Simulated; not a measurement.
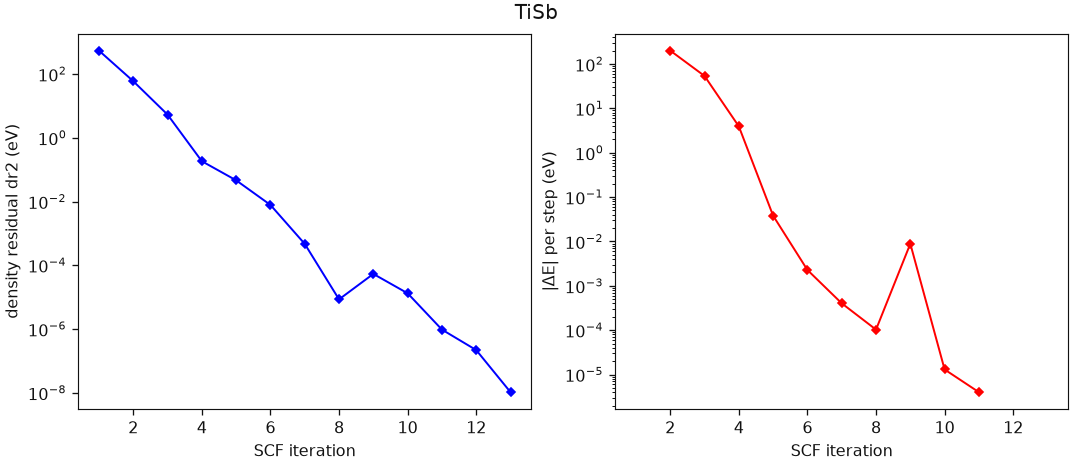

The plot shows the SCF iterations of a calculation: density residual dr2, step-to-step change of the Harris–Foulkes energy. Energy differences below 3 × 10⁻⁶ eV aren't drawn. The starting density is a sum of atomic densities corrected by a trained network.

TiSb (2 atoms in the cell), run with an electronic-structure code.

```
crystal:
  lattice:
    - [0.0, 3.1300470593, 3.1300470593]
    - [3.1300470593, 0.0, 3.1300470593]
    - [3.1300470593, 3.1300470593, 0.0]
  atoms:
    - { symbol: Ti, position: [0.0, 0.0, 0.0] }
    - { symbol: Sb, position: [0.25, 0.25, 0.25] }
basis:
  ecutwfc: "80 eV"
  ecutrho_ratio: 4
kpoints:
  mp_grid: { grid: [10, 10, 10] }
hamiltonian:
  xc: pbe
scf:
  occupations: { method: gaussian, width: 0.05 }
  max_iter: 80
output:
  forces: true
  stress: true
```

Launched with:
```bash
dft run input.yaml --threads 2 --pin off --max-ram 2662MiB --backend cpu --events-out ev --progress --plain --runs-dir out
```

Was self-consistency reached?

The run converged; it took 13 iterations. The residual comes down, with one marked jump up, by a factor of about 6, at step 9.

Is anything amiss with this input?

The input holds a fault (a cutoff far too low). The SCF closed all the same, which doesn't make the results meaningful for the real system.

Run time: the run behind this (2 atoms in its input) took 0.79 s of wall time on 2 threads of Arm Neoverse V2, with a peak memory of 0.26 GiB. The host was shared with other jobs. The program was a development build.
